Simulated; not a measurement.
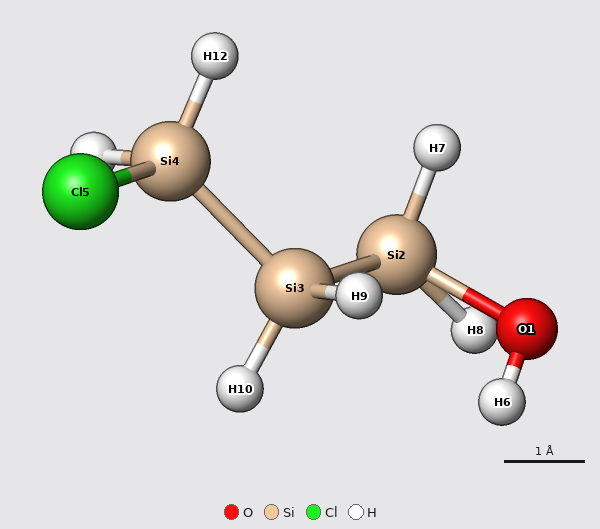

Figure 1. The starting structure (ball-and-stick view, seen at a tilt; atoms are numbered from 1 in the order of the input). Bond lengths as drawn: Cl–Si 2.12 Å, H–O 1.03 Å, H–Si 1.45 to 1.58 Å, O–Si 1.92 Å and Si–Si 2.26 to 2.29 Å.

**Molecular dynamics of Si3H7ClO (part 1 of 3)**

- system: Si3H7ClO
- method: RKS B3LYP-D4/STO-3G

It belongs to a series of runs on one base structure; here: dynamics from the highest image of the converged band. Figures and captions count atoms from 1; the log counts them from 0 in places.

The input:
```yaml
crystal:
  periodic: [false, false, false]
  atoms:
    - { symbol: O, position_ang: [-1.432555, 2.179163, 1.517431] }
    - { symbol: Si, position_ang: [-1.046523, 0.308782, 1.330392] }
    - { symbol: Si, position_ang: [0.009659, 0.157401, -0.6911] }
    - { symbol: Si, position_ang: [1.341651, -1.664565, -0.819522] }
    - { symbol: Cl, position_ang: [2.360217, -1.745093, -2.680413] }
    - { symbol: H, position_ang: [-1.808709, 2.442094, 0.594557] }
    - { symbol: H, position_ang: [0.067007, 0.266198, 2.278146] }
    - { symbol: H, position_ang: [-2.281793, 1.195135, 1.776452] }
    - { symbol: H, position_ang: [0.822641, 1.328052, -0.954796] }
    - { symbol: H, position_ang: [-0.937338, 0.078513, -1.782047] }
    - { symbol: H, position_ang: [0.604792, -2.90837, -0.727392] }
    - { symbol: H, position_ang: [2.377852, -1.692412, 0.19219] }
basis:
  gaussian: { orbitals: STO-3G }
hamiltonian:
  xc: b3lyp
  dispersion: d4
md:
  timestep: 0.5
  n_steps: 200
  ensemble: nve
  temperature: 100.0
  initial_velocities: maxwell_boltzmann
  seed: 8976
```

Command:
```bash
dft run input.yaml --threads 1 --pin off --max-ram 2048MiB --backend cpu --events-out ev --progress --plain --runs-dir out
```

Output:
```
Engine: dft, x86_64-unknown-linux-gnu
Functional definition: B3LYP
  parameter a0 = 0.2
  parameter ax = 0.72
  parameter ac = 0.81
  exchange = (1 - a0 - ax)*slater_x + ax*b88_x + a0*exact_x
  correlation = (1 - ac)*vwn_rpa_c + ac*lyp_c
620 factors; integrals over basis functions are off by at most 1.2e-5 eV
mean field evaluation 1: about -37873.5092 eV, gradient 2.9e1 eV
mean field evaluation 2: about -37867.5690 eV, gradient 5.5e1 eV
mean field evaluation 4: about -37876.6880 eV, gradient 2.2e0 eV
mean field evaluation 8: about -37876.6835 eV, gradient 4.9e-2 eV
mean field -37876.68348456 eV, -1391.9424443195 hartree, gradient 1.7e-5 eV, S^2 0.000000; 0 other end points of the search recorded, 0 dependent functions left out
the calculation of the forces begins
reference -37876.68371211 eV, -1391.9424526815 hartree; 37, 37 occupied and 11, 11 virtual orbitals, 620 factors
md step     0: t =     0.00 fs  T =   100.0 K  F+E_penalty+E_count = -37877.20089786 eV  E_kin = 0.129260 eV  conserved = -37877.07163786 eV  (23 SCF iters)
these checks for a lower state are left out or cut short: starts, cluster_reference, orbital_swaps, neighbouring_geometries, increment
620 factors; integrals over basis functions are off by at most 1.2e-5 eV
mean field evaluation 16: about -37876.7019 eV, gradient 3.7e-1 eV
mean field -37876.68092278 eV, -1391.9423501758 hartree, gradient 7.5e-6 eV, S^2 0.000000; 0 other end points of the search recorded, 0 dependent functions left out
the calculation of the forces begins
reference -37876.68115047 eV, -1391.9423585433 hartree; 37, 37 occupied and 11, 11 virtual orbitals, 620 factors
md step     1: t =     0.50 fs  T =    98.1 K  F+E_penalty+E_count = -37877.19840827 eV  E_kin = 0.126820 eV  conserved = -37877.07158845 eV  (21 SCF iters)
[... from here on the SCF iterations and repeated set-up lines of each step are left out, up to the last step ...]
md step     2: t =     1.00 fs  T =    93.2 K  F+E_penalty+E_count = -37877.19197315 eV  E_kin = 0.120509 eV  conserved = -37877.07146431 eV  (21 SCF iters)
md step     3: t =     1.50 fs  T =    86.8 K  F+E_penalty+E_count = -37877.18352889 eV  E_kin = 0.112214 eV  conserved = -37877.07131496 eV  (21 SCF iters)
md step     4: t =     2.00 fs  T =    80.6 K  F+E_penalty+E_count = -37877.17541907 eV  E_kin = 0.104227 eV  conserved = -37877.07119207 eV  (21 SCF iters)
md step     5: t =     2.50 fs  T =    76.2 K  F+E_penalty+E_count = -37877.16957661 eV  E_kin = 0.098443 eV  conserved = -37877.07113383 eV  (21 SCF iters)
md step     6: t =     3.00 fs  T =    74.1 K  F+E_penalty+E_count = -37877.16691598 eV  E_kin = 0.095761 eV  conserved = -37877.07115542 eV  (21 SCF iters)
md step     7: t =     3.50 fs  T =    74.2 K  F+E_penalty+E_count = -37877.16709430 eV  E_kin = 0.095849 eV  conserved = -37877.07124494 eV  (21 SCF iters)
md step     8: t =     4.00 fs  T =    75.3 K  F+E_penalty+E_count = -37877.16870449 eV  E_kin = 0.097339 eV  conserved = -37877.07136596 eV  (21 SCF iters)
md step     9: t =     4.50 fs  T =    76.1 K  F+E_penalty+E_count = -37877.16985806 eV  E_kin = 0.098391 eV  conserved = -37877.07146693 eV  (21 SCF iters)
md step    10: t =     5.00 fs  T =    75.4 K  F+E_penalty+E_count = -37877.16899043 eV  E_kin = 0.097489 eV  conserved = -37877.07150099 eV  (21 SCF iters)
md step    11: t =     5.50 fs  T =    72.8 K  F+E_penalty+E_count = -37877.16558127 eV  E_kin = 0.094132 eV  conserved = -37877.07144910 eV  (20 SCF iters)
md step    12: t =     6.00 fs  T =    68.9 K  F+E_penalty+E_count = -37877.16043219 eV  E_kin = 0.089097 eV  conserved = -37877.07133548 eV  (21 SCF iters)
md step    13: t =     6.50 fs  T =    65.0 K  F+E_penalty+E_count = -37877.15528488 eV  E_kin = 0.084066 eV  conserved = -37877.07121886 eV  (21 SCF iters)
md step    14: t =     7.00 fs  T =    62.5 K  F+E_penalty+E_count = -37877.15192671 eV  E_kin = 0.080769 eV  conserved = -37877.07115750 eV  (21 SCF iters)
md step    15: t =     7.50 fs  T =    62.0 K  F+E_penalty+E_count = -37877.15130829 eV  E_kin = 0.080137 eV  conserved = -37877.07117123 eV  (21 SCF iters)
md step    16: t =     8.00 fs  T =    63.4 K  F+E_penalty+E_count = -37877.15324402 eV  E_kin = 0.082015 eV  conserved = -37877.07122891 eV  (21 SCF iters)
md step    17: t =     8.50 fs  T =    66.2 K  F+E_penalty+E_count = -37877.15687481 eV  E_kin = 0.085602 eV  conserved = -37877.07127292 eV  (21 SCF iters)
md step    18: t =     9.00 fs  T =    69.8 K  F+E_penalty+E_count = -37877.16153694 eV  E_kin = 0.090279 eV  conserved = -37877.07125792 eV  (21 SCF iters)
md step    19: t =     9.50 fs  T =    74.5 K  F+E_penalty+E_count = -37877.16746175 eV  E_kin = 0.096288 eV  conserved = -37877.07117415 eV  (27 SCF iters)
md step    20: t =    10.00 fs  T =    81.2 K  F+E_penalty+E_count = -37877.17594385 eV  E_kin = 0.104899 eV  conserved = -37877.07104447 eV  (27 SCF iters)
md step    21: t =    10.50 fs  T =    91.4 K  F+E_penalty+E_count = -37877.18900079 eV  E_kin = 0.118093 eV  conserved = -37877.07090755 eV  (24 SCF iters)
md step    22: t =    11.00 fs  T =   106.8 K  F+E_penalty+E_count = -37877.20878936 eV  E_kin = 0.137993 eV  conserved = -37877.07079587 eV  (27 SCF iters)
md step    23: t =    11.50 fs  T =   128.7 K  F+E_penalty+E_count = -37877.23709020 eV  E_kin = 0.166365 eV  conserved = -37877.07072565 eV  (27 SCF iters)
md step    24: t =    12.00 fs  T =   158.1 K  F+E_penalty+E_count = -37877.27505523 eV  E_kin = 0.204366 eV  conserved = -37877.07068950 eV  (26 SCF iters)
md step    25: t =    12.50 fs  T =   195.5 K  F+E_penalty+E_count = -37877.32331179 eV  E_kin = 0.252651 eV  conserved = -37877.07066076 eV  (26 SCF iters)
md step    26: t =    13.00 fs  T =   241.2 K  F+E_penalty+E_count = -37877.38239860 eV  E_kin = 0.311800 eV  conserved = -37877.07059841 eV  (25 SCF iters)
md step    27: t =    13.50 fs  T =   296.3 K  F+E_penalty+E_count = -37877.45343609 eV  E_kin = 0.382978 eV  conserved = -37877.07045832 eV  (25 SCF iters, 3 dispersion substeps)
md step    28: t =    14.00 fs  T =   362.5 K  F+E_penalty+E_count = -37877.53883000 eV  E_kin = 0.468616 eV  conserved = -37877.07021425 eV  (25 SCF iters, 3 dispersion substeps)
md step    29: t =    14.50 fs  T =   443.1 K  F+E_penalty+E_count = -37877.64268621 eV  E_kin = 0.572800 eV  conserved = -37877.06988587 eV  (25 SCF iters, 3 dispersion substeps)
md step    30: t =    15.00 fs  T =   542.3 K  F+E_penalty+E_count = -37877.77054466 eV  E_kin = 0.700988 eV  conserved = -37877.06955638 eV  (25 SCF iters, 3 dispersion substeps)
md step    31: t =    15.50 fs  T =   664.4 K  F+E_penalty+E_count = -37877.92816847 eV  E_kin = 0.858797 eV  conserved = -37877.06937157 eV  (25 SCF iters, 3 dispersion substeps)
md step    32: t =    16.00 fs  T =   812.3 K  F+E_penalty+E_count = -37878.11944044 eV  E_kin = 1.049932 eV  conserved = -37877.06950889 eV  (25 SCF iters, 3 dispersion substeps)
md step    33: t =    16.50 fs  T =   985.4 K  F+E_penalty+E_count = -37878.34387638 eV  E_kin = 1.273776 eV  conserved = -37877.07010040 eV  (25 SCF iters, 3 dispersion substeps)
md step    34: t =    17.00 fs  T =  1178.8 K  F+E_penalty+E_count = -37878.59480837 eV  E_kin = 1.523667 eV  conserved = -37877.07114104 eV  (25 SCF iters, 3 dispersion substeps)
md step    35: t =    17.50 fs  T =  1382.5 K  F+E_penalty+E_count = -37878.85940828 eV  E_kin = 1.786955 eV  conserved = -37877.07245283 eV  (25 SCF iters, 3 dispersion substeps)
md step    36: t =    18.00 fs  T =  1583.8 K  F+E_penalty+E_count = -37879.12097767 eV  E_kin = 2.047210 eV  conserved = -37877.07376773 eV  (25 SCF iters, 3 dispersion substeps)
md step    37: t =    18.50 fs  T =  1769.8 K  F+E_penalty+E_count = -37879.36251338 eV  E_kin = 2.287648 eV  conserved = -37877.07486534 eV  (25 SCF iters, 3 dispersion substeps)
md step    38: t =    19.00 fs  T =  1929.6 K  F+E_penalty+E_count = -37879.56984339 eV  E_kin = 2.494211 eV  conserved = -37877.07563286 eV  (25 SCF iters, 3 dispersion substeps)
md step    39: t =    19.50 fs  T =  2055.8 K  F+E_penalty+E_count = -37879.73340160 eV  E_kin = 2.657353 eV  conserved = -37877.07604899 eV  (25 SCF iters, 3 dispersion substeps)
md step    40: t =    20.00 fs  T =  2144.9 K  F+E_penalty+E_count = -37879.84862463 eV  E_kin = 2.772462 eV  conserved = -37877.07616263 eV  (24 SCF iters, 3 dispersion substeps)
md step    41: t =    20.50 fs  T =  2196.6 K  F+E_penalty+E_count = -37879.91532163 eV  E_kin = 2.839276 eV  conserved = -37877.07604606 eV  (25 SCF iters, 3 dispersion substeps)
md step    42: t =    21.00 fs  T =  2213.2 K  F+E_penalty+E_count = -37879.93657391 eV  E_kin = 2.860794 eV  conserved = -37877.07578001 eV  (25 SCF iters, 3 dispersion substeps)
md step    43: t =    21.50 fs  T =  2198.7 K  F+E_penalty+E_count = -37879.91750901 eV  E_kin = 2.842074 eV  conserved = -37877.07543470 eV  (25 SCF iters, 3 dispersion substeps)
md step    44: t =    22.00 fs  T =  2157.8 K  F+E_penalty+E_count = -37879.86422448 eV  E_kin = 2.789171 eV  conserved = -37877.07505353 eV  (25 SCF iters, 3 dispersion substeps)
md step    45: t =    22.50 fs  T =  2095.3 K  F+E_penalty+E_count = -37879.78306670 eV  E_kin = 2.708412 eV  conserved = -37877.07465477 eV  (25 SCF iters, 3 dispersion substeps)
md step    46: t =    23.00 fs  T =  2016.2 K  F+E_penalty+E_count = -37879.68032304 eV  E_kin = 2.606089 eV  conserved = -37877.07423410 eV  (25 SCF iters, 3 dispersion substeps)
md step    47: t =    23.50 fs  T =  1925.2 K  F+E_penalty+E_count = -37879.56227064 eV  E_kin = 2.488478 eV  conserved = -37877.07379229 eV  (25 SCF iters, 3 dispersion substeps)
md step    48: t =    24.00 fs  T =  1827.2 K  F+E_penalty+E_count = -37879.43525002 eV  E_kin = 2.361890 eV  conserved = -37877.07335961 eV  (25 SCF iters, 3 dispersion substeps)
md step    49: t =    24.50 fs  T =  1727.0 K  F+E_penalty+E_count = -37879.30533822 eV  E_kin = 2.232345 eV  conserved = -37877.07299274 eV  (25 SCF iters, 3 dispersion substeps)
md step    50: t =    25.00 fs  T =  1628.4 K  F+E_penalty+E_count = -37879.17756729 eV  E_kin = 2.104816 eV  conserved = -37877.07275087 eV  (25 SCF iters, 3 dispersion substeps)
md step    51: t =    25.50 fs  T =  1533.7 K  F+E_penalty+E_count = -37879.05511907 eV  E_kin = 1.982482 eV  conserved = -37877.07263745 eV  (25 SCF iters, 3 dispersion substeps)
md step    52: t =    26.00 fs  T =  1444.0 K  F+E_penalty+E_count = -37878.93918760 eV  E_kin = 1.866576 eV  conserved = -37877.07261151 eV  (26 SCF iters, 3 dispersion substeps)
md step    53: t =    26.50 fs  T =  1359.3 K  F+E_penalty+E_count = -37878.82965731 eV  E_kin = 1.757063 eV  conserved = -37877.07259471 eV  (26 SCF iters, 3 dispersion substeps)
md step    54: t =    27.00 fs  T =  1279.4 K  F+E_penalty+E_count = -37878.72632310 eV  E_kin = 1.653799 eV  conserved = -37877.07252383 eV  (26 SCF iters, 3 dispersion substeps)
md step    55: t =    27.50 fs  T =  1205.0 K  F+E_penalty+E_count = -37878.62994264 eV  E_kin = 1.557558 eV  conserved = -37877.07238508 eV  (26 SCF iters, 3 dispersion substeps)
md step    56: t =    28.00 fs  T =  1137.5 K  F+E_penalty+E_count = -37878.54255469 eV  E_kin = 1.470336 eV  conserved = -37877.07221860 eV  (26 SCF iters, 3 dispersion substeps)
md step    57: t =    28.50 fs  T =  1079.0 K  F+E_penalty+E_count = -37878.46686909 eV  E_kin = 1.394766 eV  conserved = -37877.07210326 eV  (26 SCF iters, 3 dispersion substeps)
md step    58: t =    29.00 fs  T =  1031.1 K  F+E_penalty+E_count = -37878.40491103 eV  E_kin = 1.332774 eV  conserved = -37877.07213690 eV  (26 SCF iters, 3 dispersion substeps)
md step    59: t =    29.50 fs  T =   993.4 K  F+E_penalty+E_count = -37878.35641926 eV  E_kin = 1.284064 eV  conserved = -37877.07235569 eV  (24 SCF iters, 3 dispersion substeps)
md step    60: t =    30.00 fs  T =   963.3 K  F+E_penalty+E_count = -37878.31795146 eV  E_kin = 1.245169 eV  conserved = -37877.07278280 eV  (25 SCF iters, 3 dispersion substeps)
md step    61: t =    30.50 fs  T =   935.7 K  F+E_penalty+E_count = -37878.28287807 eV  E_kin = 1.209506 eV  conserved = -37877.07337210 eV  (24 SCF iters, 3 dispersion substeps)
md step    62: t =    31.00 fs  T =   903.9 K  F+E_penalty+E_count = -37878.24239699 eV  E_kin = 1.168404 eV  conserved = -37877.07399274 eV  (24 SCF iters, 3 dispersion substeps)
md step    63: t =    31.50 fs  T =   861.1 K  F+E_penalty+E_count = -37878.18753204 eV  E_kin = 1.113059 eV  conserved = -37877.07447341 eV  (24 SCF iters, 3 dispersion substeps)
md step    64: t =    32.00 fs  T =   802.5 K  F+E_penalty+E_count = -37878.11190706 eV  E_kin = 1.037307 eV  conserved = -37877.07460034 eV  (25 SCF iters, 3 dispersion substeps)
md step    65: t =    32.50 fs  T =   727.9 K  F+E_penalty+E_count = -37878.01501627 eV  E_kin = 0.940844 eV  conserved = -37877.07417269 eV  (25 SCF iters, 3 dispersion substeps)
md step    66: t =    33.00 fs  T =   643.7 K  F+E_penalty+E_count = -37877.90511662 eV  E_kin = 0.832015 eV  conserved = -37877.07310198 eV  (25 SCF iters, 3 dispersion substeps)
md step    67: t =    33.50 fs  T =   563.8 K  F+E_penalty+E_count = -37877.80026532 eV  E_kin = 0.728737 eV  conserved = -37877.07152792 eV  (25 SCF iters, 3 dispersion substeps)
md step    68: t =    34.00 fs  T =   507.4 K  F+E_penalty+E_count = -37877.72577956 eV  E_kin = 0.655890 eV  conserved = -37877.06988971 eV  (26 SCF iters, 3 dispersion substeps)
md step    69: t =    34.50 fs  T =   493.9 K  F+E_penalty+E_count = -37877.70725389 eV  E_kin = 0.638423 eV  conserved = -37877.06883042 eV  (25 SCF iters, 3 dispersion substeps)
md step    70: t =    35.00 fs  T =   535.3 K  F+E_penalty+E_count = -37877.76083615 eV  E_kin = 0.691949 eV  conserved = -37877.06888716 eV  (25 SCF iters, 3 dispersion substeps)
md step    71: t =    35.50 fs  T =   630.8 K  F+E_penalty+E_count = -37877.88548251 eV  E_kin = 0.815380 eV  conserved = -37877.07010235 eV  (25 SCF iters, 3 dispersion substeps)
md step    72: t =    36.00 fs  T =   766.2 K  F+E_penalty+E_count = -37878.06234737 eV  E_kin = 0.990341 eV  conserved = -37877.07200657 eV  (25 SCF iters, 3 dispersion substeps)
md step    73: t =    36.50 fs  T =   919.1 K  F+E_penalty+E_count = -37878.26193259 eV  E_kin = 1.188032 eV  conserved = -37877.07390091 eV  (25 SCF iters, 3 dispersion substeps)
md step    74: t =    37.00 fs  T =  1067.1 K  F+E_penalty+E_count = -37878.45457317 eV  E_kin = 1.379320 eV  conserved = -37877.07525352 eV  (25 SCF iters, 3 dispersion substeps)
md step    75: t =    37.50 fs  T =  1193.4 K  F+E_penalty+E_count = -37878.61846248 eV  E_kin = 1.542545 eV  conserved = -37877.07591763 eV  (25 SCF iters, 3 dispersion substeps)
md step    76: t =    38.00 fs  T =  1289.2 K  F+E_penalty+E_count = -37878.74237846 eV  E_kin = 1.666395 eV  conserved = -37877.07598325 eV  (25 SCF iters, 3 dispersion substeps)
md step    77: t =    38.50 fs  T =  1352.8 K  F+E_penalty+E_count = -37878.82435110 eV  E_kin = 1.748689 eV  conserved = -37877.07566180 eV  (25 SCF iters, 3 dispersion substeps)
md step    78: t =    39.00 fs  T =  1387.4 K  F+E_penalty+E_count = -37878.86856029 eV  E_kin = 1.793401 eV  conserved = -37877.07515884 eV  (25 SCF iters, 3 dispersion substeps)
md step    79: t =    39.50 fs  T =  1398.6 K  F+E_penalty+E_count = -37878.88242285 eV  E_kin = 1.807830 eV  conserved = -37877.07459257 eV  (24 SCF iters, 3 dispersion substeps)
md step    80: t =    40.00 fs  T =  1393.1 K  F+E_penalty+E_count = -37878.87471422 eV  E_kin = 1.800695 eV  conserved = -37877.07401943 eV  (25 SCF iters, 3 dispersion substeps)
md step    81: t =    40.50 fs  T =  1377.9 K  F+E_penalty+E_count = -37878.85451914 eV  E_kin = 1.781066 eV  conserved = -37877.07345358 eV  (26 SCF iters, 3 dispersion substeps)
md step    82: t =    41.00 fs  T =  1359.8 K  F+E_penalty+E_count = -37878.83061323 eV  E_kin = 1.757714 eV  conserved = -37877.07289911 eV  (26 SCF iters, 3 dispersion substeps)
md step    83: t =    41.50 fs  T =  1345.2 K  F+E_penalty+E_count = -37878.81114394 eV  E_kin = 1.738769 eV  conserved = -37877.07237478 eV  (26 SCF iters, 3 dispersion substeps)
md step    84: t =    42.00 fs  T =  1339.6 K  F+E_penalty+E_count = -37878.80352764 eV  E_kin = 1.731582 eV  conserved = -37877.07194538 eV  (26 SCF iters, 3 dispersion substeps)
md step    85: t =    42.50 fs  T =  1347.8 K  F+E_penalty+E_count = -37878.81385358 eV  E_kin = 1.742155 eV  conserved = -37877.07169844 eV  (26 SCF iters, 3 dispersion substeps)
md step    86: t =    43.00 fs  T =  1372.4 K  F+E_penalty+E_count = -37878.84565550 eV  E_kin = 1.773945 eV  conserved = -37877.07171084 eV  (25 SCF iters, 3 dispersion substeps)
md step    87: t =    43.50 fs  T =  1413.4 K  F+E_penalty+E_count = -37878.89884197 eV  E_kin = 1.826896 eV  conserved = -37877.07194566 eV  (26 SCF iters, 3 dispersion substeps)
```

Cost: the B3LYP-D4/STO-3G dynamics run behind this (12 atoms in its input) took 13 min of wall time on one thread of Intel Xeon at 2.7 GHz, with a peak memory of 0.14 GiB. The host was shared with other jobs. The program was a development build.
